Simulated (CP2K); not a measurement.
# SnHSClF (SMILES [F][Sn]([SH])[Cl]) at MNDO

Aim: the energy difference between two shapes of SnHSClF at MNDO, from 2 runs. 

The calculation is run with CP2K 2026.2.

1 further run of the same task is left out (set aside as unsound or not needed).

## Step 1: Starting point

SnHSClF has 5 atoms, charge 0, and is taken as a doublet. As SMILES, `[F][Sn]([SH])[Cl]`. Geometry: a GFN2-xTB relaxation, a rough one for these elements and not checked as a minimum. This is one conformer, not always the lowest.

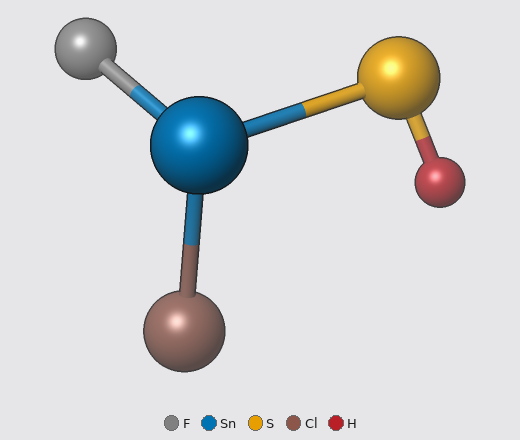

The structure, seen from a chosen angle (fluorine grey, tin blue, sulfur amber, chlorine brown, hydrogen red).

## Step 2: Energy and forces at MNDO

Contents of job.inp:

```
&GLOBAL
 PROJECT_NAME job
 RUN_TYPE ENERGY_FORCE
 PRINT_LEVEL MEDIUM
&END GLOBAL

&FORCE_EVAL
 METHOD QS
 &DFT
  CHARGE 0
  MULTIPLICITY 2
  UNRESTRICTED_KOHN_SHAM T
  &QS
   METHOD MNDO
   EPS_DEFAULT 1.0E-10
   &SE
    &COULOMB
     CUTOFF [angstrom] 50
     RC_RANGE [angstrom] 0
    &END COULOMB
    &EXCHANGE
     CUTOFF [angstrom] 50
     RC_RANGE [angstrom] 0
    &END EXCHANGE
   &END SE
  &END QS
  &POISSON
   PERIODIC NONE
   POISSON_SOLVER ANALYTIC
  &END POISSON
  &SCF
   SCF_GUESS ATOMIC
   EPS_SCF 1.0E-07
   MAX_SCF 50
   &OT ON
    MINIMIZER DIIS
    PRECONDITIONER FULL_ALL
   &END OT
   &OUTER_SCF
    EPS_SCF 1.0E-07
    MAX_SCF 10
   &END OUTER_SCF
  &END SCF
  &PRINT
   &MOMENTS
    PERIODIC F
    REFERENCE COM
    MAX_MOMENT 1
   &END MOMENTS
   &MO_CUBES
    NLUMO 3
    NHOMO -1
    WRITE_CUBE F
   &END MO_CUBES
   &HIRSHFELD OFF
   &END HIRSHFELD
  &END PRINT
 &END DFT
 &SUBSYS
  &CELL
   ABC [angstrom] 12.2 12.7 13.5
   PERIODIC NONE
  &END CELL
  &COORD
   UNIT bohr
   F     -2.1779661    -2.0225550     3.5618503
   Sn     0.4764189    -1.9138957     0.6302426
   S      2.0233487     2.7995159     0.6920933
   Cl    -2.1150571    -1.9960610    -3.0963918
   H      1.7932556     3.1329769    -1.7877943
  &END COORD
  &TOPOLOGY
   &CENTER_COORDINATES
   &END CENTER_COORDINATES
  &END TOPOLOGY
 &END SUBSYS
 &PRINT
  &FORCES ON
  &END FORCES
 &END PRINT
&END FORCE_EVAL
```

On the command line:

```console
OMP_NUM_THREADS=1 cp2k.psmp job.inp > job.out
```

Output:

```text
CP2K| version string:                                       CP2K version 2026.2
[...]
 GLOBAL| Method name                                                        CP2K
[...]
 GLOBAL| Run type                                                   ENERGY_FORCE
[...]
                             - Atoms:                                          5
[...]
                             - Spherical basis functions:                     17
[...]
 Number of electrons:                                                         13
[...]
     1 OT DIIS     0.15E+00    0.0     0.23280415       -39.7856961612 -3.98E+01
[...]
    14 OT DIIS     0.15E+00    0.0     0.00000008       -43.0996355418 -3.68E-12
  *** SCF run converged in    14 steps ***
  Core-core repulsion energy [eV]:                           1065.68456186090407
  Core Hamiltonian energy [eV]:                             -1983.02907749780547
  Two-electron integral energy [eV]:                         -510.91242233518136
  Electronic energy [eV]:                                   -2238.48528866539618
  Total energy [eV]:                                        -1172.80072680449211
  Atomic reference energy [eV]:                              1170.39010989793974
  Heat of formation [kcal/mol]:                               -55.59015088233217
[...]
 SE_DIPOLE| Moment [Debye]         -4.99992911      -3.10791360       0.13171661
 SE_DIPOLE| Derivative [a.u.]       0.00000000       0.00000000       0.00000000
 *** WARNING in qs_scf_post_se.F:140 :: Printing of MO cube files not ***
 *** implemented for Semi-Empirical method.                           ***
 ENERGY| Total FORCE_EVAL ( QS ) energy [hartree]            -43.099635541760485
 FORCES| Atomic forces [hartree/bohr]
 FORCES|   Atom     x               y               z               |f|
 FORCES|      1  5.39026167E-02  5.11497543E-03 -6.47756681E-02   8.44247727E-02
 FORCES|      2 -6.04779765E-02  2.98712475E-03  4.22543984E-02   7.38372720E-02
 FORCES|      3 -1.00530890E-02 -1.26609402E-02 -1.98643601E-02   2.56116537E-02
 FORCES|      4  1.35568098E-02  2.99197679E-03  2.49659402E-02   2.85663646E-02
 FORCES|      5  3.07163897E-03  1.56686324E-03  1.74196895E-02   1.77576916E-02
 FORCES| Sum     6.93889390E-17 -1.11022302E-16 -3.88578059E-16
 FORCES| Total atomic force                                       4.10041076E-16
[...]
```

Wall time 1.8 s (1 thread of Intel Xeon 6975P-C (Granite Rapids), shared host); peak memory 0.19 GiB.

## Step 3: The distorted shape

Contents of molecule.inp:

```
&FORCE_EVAL
    METHOD QS
    &DFT
        MULTIPLICITY 2
        UNRESTRICTED_KOHN_SHAM T
        ! Quickstep
        &QS
            METHOD MNDO
            EPS_DEFAULT 1.0E-10
            &SE
                &COULOMB
                    CUTOFF [angstrom] 50
                    RC_RANGE [angstrom] 0
                &END
                &EXCHANGE
                    CUTOFF [angstrom] 50
                    RC_RANGE [angstrom] 0
                &END
            &END
        &END
        ! no periodic images
        &POISSON
            PERIODIC NONE
            POISSON_SOLVER ANALYTIC
        &END
        &SCF
            SCF_GUESS ATOMIC
            EPS_SCF 1.0E-07
            MAX_SCF 50
            &OT
                MINIMIZER DIIS
                PRECONDITIONER FULL_ALL
            &END
            &OUTER_SCF
                EPS_SCF 1.0E-07
                MAX_SCF 10
            &END
        &END
        &PRINT
            &MOMENTS
                PERIODIC F
                REFERENCE COM
                MAX_MOMENT 1
            &END
            &MO_CUBES
                NLUMO 3
                NHOMO -1
                WRITE_CUBE F
            &END
            &HIRSHFELD OFF
            &END
        &END
    &END
    ! atoms, cell and kinds
    &SUBSYS
        &CELL
            ABC 12.2 12.6 13.5
            PERIODIC NONE
        &END
        &COORD
            UNIT bohr
            F     -2.2598857    -1.8780004     3.6297425
            Sn     0.3963606    -1.9643987     0.5660523
            S      1.9238527     2.8594825     0.8043222
            Cl    -2.0322474    -1.9852102    -3.0320561
            H      1.8937323     3.0222995    -1.8996472
        &END
        &TOPOLOGY
            &CENTER_COORDINATES
            &END
        &END
    &END
    &PRINT
        &FORCES ON
        &END
    &END
&END

&GLOBAL
    PROJECT molecule
    RUN_TYPE ENERGY_FORCE
    PRINT_LEVEL MEDIUM
&END
```

On the command line:

```console
OMP_NUM_THREADS=1 cp2k.psmp molecule.inp > molecule.out
```

Output:

```text
CP2K| version string:                                       CP2K version 2026.2
[...]
 GLOBAL| Method name                                                        CP2K
[...]
 GLOBAL| Run type                                                   ENERGY_FORCE
[...]
                             - Atoms:                                          5
[...]
                             - Spherical basis functions:                     17
[...]
 Number of electrons:                                                         13
[...]
     1 OT DIIS     0.15E+00    0.0     0.22964658       -39.8426742795 -3.98E+01
[...]
    22 OT DIIS     0.15E+00    0.0     0.00000008       -43.0835335989 -8.00E-12
  *** SCF run converged in    22 steps ***
  Core-core repulsion energy [eV]:                           1065.56552138222014
  Core Hamiltonian energy [eV]:                             -1982.59427476971337
  Two-electron integral energy [eV]:                         -510.66763453826655
  Electronic energy [eV]:                                   -2237.92809203884644
  Total energy [eV]:                                        -1172.36257065662653
  Atomic reference energy [eV]:                              1170.39010989793974
  Heat of formation [kcal/mol]:                               -45.48602927609075
[...]
 SE_DIPOLE| Moment [Debye]         -4.80544874      -2.71104892       0.80788468
 SE_DIPOLE| Derivative [a.u.]       0.00000000       0.00000000       0.00000000
 *** WARNING in qs_scf_post_se.F:140 :: Printing of MO cube files not ***
 *** implemented for Semi-Empirical method.                           ***
 ENERGY| Total FORCE_EVAL ( QS ) energy [hartree]            -43.083533598905447
 FORCES| Atomic forces [hartree/bohr]
 FORCES|   Atom     x               y               z               |f|
 FORCES|      1  5.68238297E-02 -2.35675026E-04 -7.23304150E-02   9.19820206E-02
 FORCES|      2 -4.82004143E-02  1.12570124E-02  7.20108969E-02   8.73817460E-02
 FORCES|      3 -8.70775713E-03 -1.41564188E-02 -6.69943852E-02   6.90251901E-02
 FORCES|      4 -2.20317210E-03  2.37889003E-03  4.14801209E-03   5.26489216E-03
 FORCES|      5  2.28751380E-03  7.56191421E-04  6.31658912E-02   6.32118214E-02
 FORCES| Sum     1.11022302E-16 -5.55111512E-17  2.22044605E-16
 FORCES| Total atomic force                                       2.54384052E-16
[...]
```

Wall time 1.9 s (1 thread of Intel Xeon 6975P-C (Granite Rapids), shared host); peak memory 0.19 GiB.

## Step 4: Results

At MNDO:

| quantity | value |
| --- | --- |
| first shape: total energy | -43.09964 Eh |
| first shape: dipole moment | 5.89 D |
| first shape: heat of formation at this unrelaxed shape | -55.6 kcal/mol |
| first shape: largest force on an atom | 4.341 eV/Å |
| distorted shape: total energy | -43.08353 Eh |
| distorted shape: dipole moment | 5.58 D |
| distorted shape: heat of formation at this unrelaxed shape | -45.5 kcal/mol |
| distorted shape: largest force on an atom | 4.730 eV/Å |
| energy change with the atoms displaced | 0.438 eV |

**Reading.** With the atoms displaced the energy rises by 0.44 eV (42.3 kJ/mol). The first shape isn't relaxed at this level, so the change isn't measured from a minimum. The largest force (first shape) is 4.34 eV/Å: the shape isn't a stationary point for this species at this level.
